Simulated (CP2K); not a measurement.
# The O K edge of N-methylacetamide in the gas phase

N-methylacetamide (C₃H₇NO) as a free molecule: its O 1s excitations, computed by linear-response time-dependent DFT in CP2K (PBE with 45 % exact exchange, aug-cc-pVDZ basis) at a relaxed geometry; the core level is corrected by the GW2X method. Each line is drawn as a Gaussian of 0.5 eV full width. The dashed line marks the ionisation threshold.

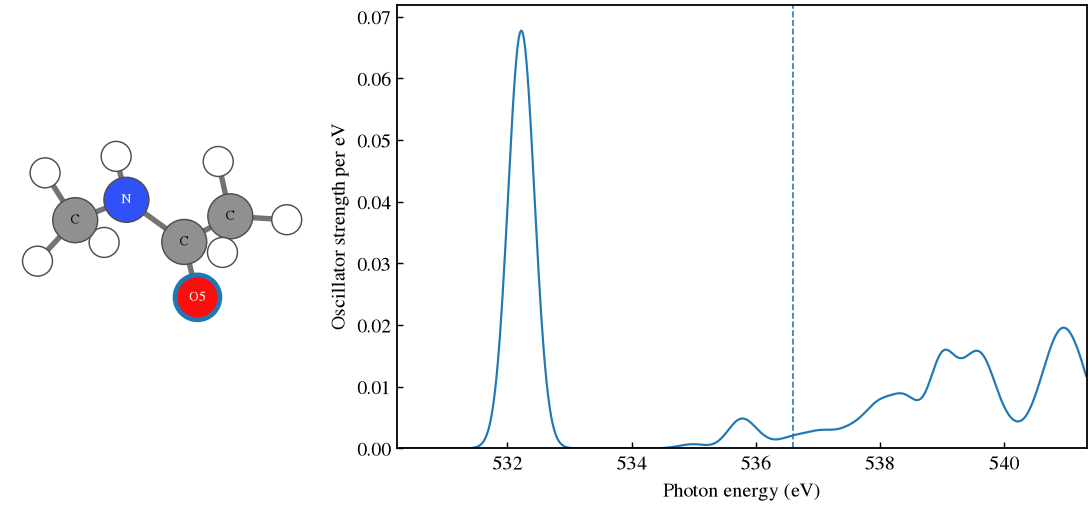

The first maximum lies at 532.2 eV, 4.4 eV below the threshold at 536.6 eV. Measured lines are widened by vibrations, which aren't included, and lines and thresholds may lie up to about 3 eV away. Past the threshold the finite basis replaces the continuum by separate lines, which shouldn't be read one by one.

Run time: 20 s on 2 threads of Arm Neoverse V2, shared host (CP2K, core-level spectrum, PBEh(45%), all-electron, C3H7NO, 12 atoms, basis aug-cc-pVDZ).
